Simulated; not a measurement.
# CH₃Si₂: a changed input and its effect

System: CH₃Si₂, multiplicity 2, SMILES [Si]#C[SiH3].
Method of the first run: UKS PBE0-D4/def2-TZVP.

Text and figures count atoms from 1; the logs count them from 0 in places.

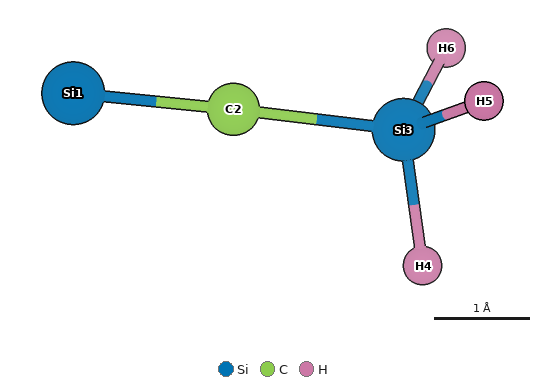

The structure as given in the input (ball-and-stick view, seen at a tilt; atoms are numbered from 1 in the order of the input).

## Input file, the first run
```yaml
crystal:
  periodic: [false, false, false]
  atoms:
    - { symbol: Si, position_ang: [0.75156, -2.554526, 1.110842] }
    - { symbol: C, position_ang: [0.395101, -1.050033, 0.411095] }
    - { symbol: Si, position_ang: [-0.157769, 0.571151, -0.22615] }
    - { symbol: H, position_ang: [-1.3979, 0.316915, -1.013176] }
    - { symbol: H, position_ang: [0.837957, 1.241608, -1.111054] }
    - { symbol: H, position_ang: [-0.483393, 1.490279, 0.903338] }
magnetization:
  spin_polarized: true
  initial_magnetization: 1
basis:
  gaussian: { orbitals: def2-TZVP }
hamiltonian:
  xc: pbe0
  dispersion: d4
output:
  forces: true
```

Command:
```bash
dft run input.yaml --threads 1 --pin off --max-ram 2560MiB --backend cpu --events-out ev --progress --plain --runs-dir out
```

Hardware: 1 thread of Arm Neoverse V2, 112 GiB of memory available, shared host.

## Output (the first run)
```
Engine: dft, aarch64-unknown-linux-gnu
Functional definition: PBE0
  parameter a = 0.25
  parameter kappa = 0.804
  parameter beta = 0.06672455060314922
  exchange = (1 - a)*pbe_x(kappa = kappa, mu = beta*pi^2/3) + a*exact_x
  correlation = pbe_c(beta = beta)
848 factors; their error is unknown
mean field evaluation 1: about -16813.2793 eV, gradient 5.1e1 eV
mean field evaluation 2: about -16723.9874 eV, gradient 1.0e2 eV
mean field evaluation 4: about -16828.2416 eV, gradient 1.0e1 eV
mean field evaluation 8: about -16829.7961 eV, gradient 1.8e0 eV
mean field evaluation 16: about -16829.9198 eV, gradient 3.2e-2 eV
mean field evaluation 32: about -16829.9552 eV, gradient 2.2e-3 eV
mean field -16829.95519503 eV, -618.4894456640 hartree, gradient 7.6e-7 eV, S^2 0.756787; 4 other end points of the search recorded, 0 dependent functions left out
the calculation of the forces begins
reference -16829.95522425 eV, -618.4894467379 hartree; 19, 18 occupied and 104, 105 virtual orbitals, 848 factors
Total energy: -16830.06816961 eV, -618.4935974033 hartree
Atom 0 at     0.751560    -2.554526     1.110842 Å, force     0.010271     0.073469    -0.072681 eV/Å
Atom 1 at     0.395101    -1.050033     0.411095 Å, force    -0.024408    -0.021046     0.084497 eV/Å
Atom 2 at    -0.157769     0.571151    -0.226150 Å, force     0.015266     0.015652    -0.004489 eV/Å
Atom 3 at    -1.397900     0.316915    -1.013176 Å, force     0.006082     0.012563    -0.001694 eV/Å
Atom 4 at     0.837957     1.241608    -1.111054 Å, force    -0.031404    -0.044460     0.048395 eV/Å
Atom 5 at    -0.483393     1.490279     0.903338 Å, force     0.024193    -0.036179    -0.054029 eV/Å
Dipole moment:     0.012394    -0.095352     0.059899 e Å
```

The input of the second run differs as follows (lines with − go, lines with + come):
```diff
-    - { symbol: Si, position_ang: [0.75156, -2.554526, 1.110842] }
-    - { symbol: C, position_ang: [0.395101, -1.050033, 0.411095] }
-    - { symbol: Si, position_ang: [-0.157769, 0.571151, -0.22615] }
-    - { symbol: H, position_ang: [-1.3979, 0.316915, -1.013176] }
-    - { symbol: H, position_ang: [0.837957, 1.241608, -1.111054] }
-    - { symbol: H, position_ang: [-0.483393, 1.490279, 0.903338] }
+    - { symbol: Si, position_ang: [0.72761, -2.547262, 1.142706] }
+    - { symbol: C, position_ang: [0.486314, -1.076106, 0.289652] }
+    - { symbol: Si, position_ang: [-0.154206, 0.555966, -0.201741] }
+    - { symbol: H, position_ang: [-1.443428, 0.607532, -1.02512] }
+    - { symbol: H, position_ang: [0.551846, 1.537853, -1.229705] }
+    - { symbol: H, position_ang: [-0.670599, 1.434761, 0.913109] }
```

Predict how the results change.

With the same method and basis, the second run lies 10.8 kcal/mol higher. The largest force goes from 0.104 to 2.601 eV/Å. On the same kind of shared host the second run took about 1.4 times as long.

## Output (the second run)
```
Engine: dft, aarch64-unknown-linux-gnu
Functional definition: PBE0
  parameter a = 0.25
  parameter kappa = 0.804
  parameter beta = 0.06672455060314922
  exchange = (1 - a)*pbe_x(kappa = kappa, mu = beta*pi^2/3) + a*exact_x
  correlation = pbe_c(beta = beta)
848 factors; their error is unknown
mean field evaluation 1: about -16814.4426 eV, gradient 4.8e1 eV
mean field evaluation 2: about -16730.9202 eV, gradient 9.9e1 eV
mean field evaluation 4: about -16828.3905 eV, gradient 8.9e0 eV
mean field evaluation 8: about -16829.3653 eV, gradient 6.0e-1 eV
mean field evaluation 16: about -16829.4522 eV, gradient 3.3e-2 eV
mean field evaluation 32: about -16829.4877 eV, gradient 4.7e-3 eV
mean field evaluation 64: about -16828.0769 eV, gradient 5.7e0 eV
mean field -16829.48768338 eV, -618.4722649277 hartree, gradient 5.3e-8 eV, S^2 0.758126; 6 other end points of the search recorded, 0 dependent functions left out
the calculation of the forces begins
reference -16829.48771215 eV, -618.4722659850 hartree; 19, 18 occupied and 104, 105 virtual orbitals, 848 factors
Total energy: -16829.59965273 eV, -618.4763797256 hartree
Atom 0 at     0.727610    -2.547262     1.142706 Å, force    -0.014223     0.597407    -0.447202 eV/Å
Atom 1 at     0.486314    -1.076106     0.289652 Å, force    -0.145033    -0.230317     0.363779 eV/Å
Atom 2 at    -0.154206     0.555966    -0.201741 Å, force    -0.849224     1.938852    -1.511187 eV/Å
Atom 3 at    -1.443428     0.607532    -1.025120 Å, force     0.274371    -0.865771     0.323403 eV/Å
Atom 4 at     0.551846     1.537853    -1.229705 Å, force     0.161087    -1.049060     1.138427 eV/Å
Atom 5 at    -0.670599     1.434761     0.913109 Å, force     0.573022    -0.391112     0.132780 eV/Å
Dipole moment:     0.063805    -0.305576     0.201283 e Å
```

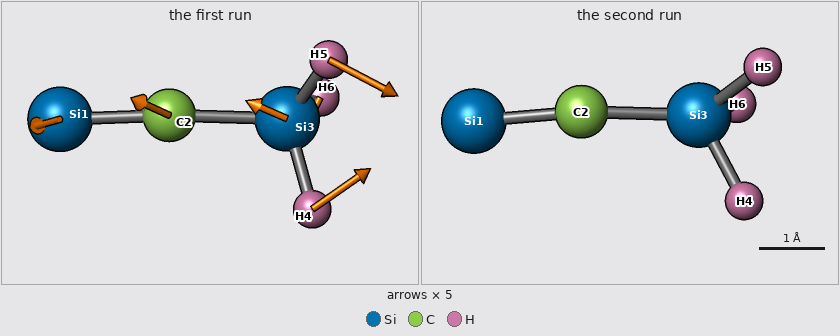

The two input geometries at one scale (ball-and-stick view, seen at a tilt). The orange arrows on the first give the shifts of the atoms after the best rigid fit, magnified 5 times. H5 moves most after the best rigid fit: 0.25 Å. By element the largest moves are H 0.25 Å, Si 0.18 Å, C 0.17 Å. Among the contacts that change: Si3–H5 1.491 → 1.587 Å, Si3–H4 1.491 → 1.531 Å, Si1–C2 1.697 → 1.718 Å, Si3–H6 1.492 → 1.511 Å.

## The two runs side by side

| quantity | the first run | the second run |
| --- | --- | --- |
| outcome | converged | converged |
| total energy (hartree) | −618.493597 | −618.476380 |
| ⟨S²⟩ | 0.757 | 0.758 |
| largest force (eV/Å) | 0.104 | 2.601 |
| basis functions | 123 | 123 |
| wall time (shared host) | 21 s | 30 s |
